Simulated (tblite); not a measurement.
```xyz
20
charge 0, multiplicity 1
C    -2.7322   -0.1342   -1.0504
C    -1.3308    0.2593   -0.5906
C    -1.2730    0.4273    0.9223
P    -0.1169   -1.0198   -1.2418
C     1.3897   -0.4316   -0.4258
C     2.1859    0.6831   -0.8190
C     3.2429    0.7078    0.0323
O     3.1715   -0.3063    0.9118
C     2.0531   -0.9916    0.6294
H    -3.0228   -1.0861   -0.6077
H    -3.4586    0.6196   -0.7508
H    -2.7670   -0.2377   -2.1336
H    -1.0540    1.2076   -1.0696
H    -1.9909    1.1817    1.2410
H    -1.5178   -0.5106    1.4189
H    -0.2824    0.7404    1.2452
H    -0.3980   -1.9785   -0.2578
H     1.9818    1.3622   -1.6217
H     4.0838    1.3680    0.1130
H     1.8303   -1.8499    1.2323
```

Work out the structure from the coordinates.

Formula C7H11OP. SMILES: `CC(C)Pc1ccoc1`. Independent rings (smallest set): 1 of 5 members, 1 of them aromatic. This geometry has C1 symmetry. Coordination: 3 C tetrahedral; 1 P trigonal pyramidal; 4 C trigonal planar; 1 O bent.

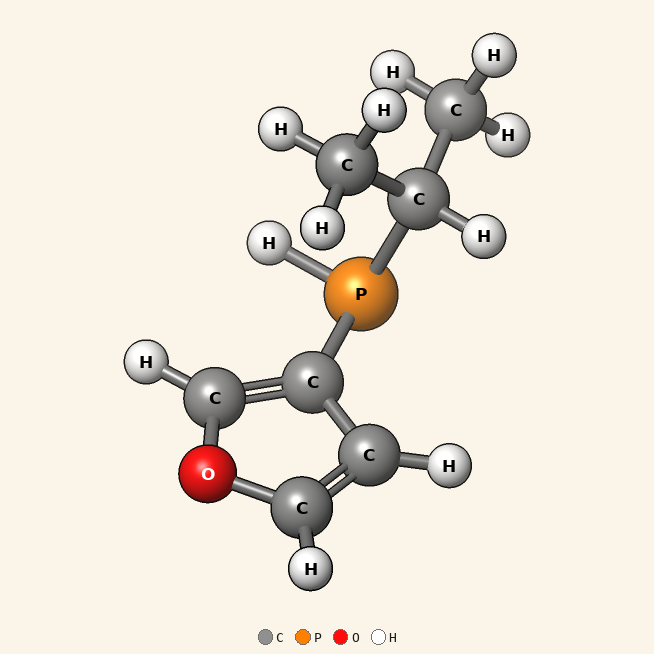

Source: calculation with tblite.

Timing: the GFN2-xTB harmonic vibrations run behind this (20 atoms in its input) took 0.79 s (wall time) on one thread of Arm Neoverse V1, with a peak memory of 0.18 GiB. The host was shared with other jobs, which can slow a run.
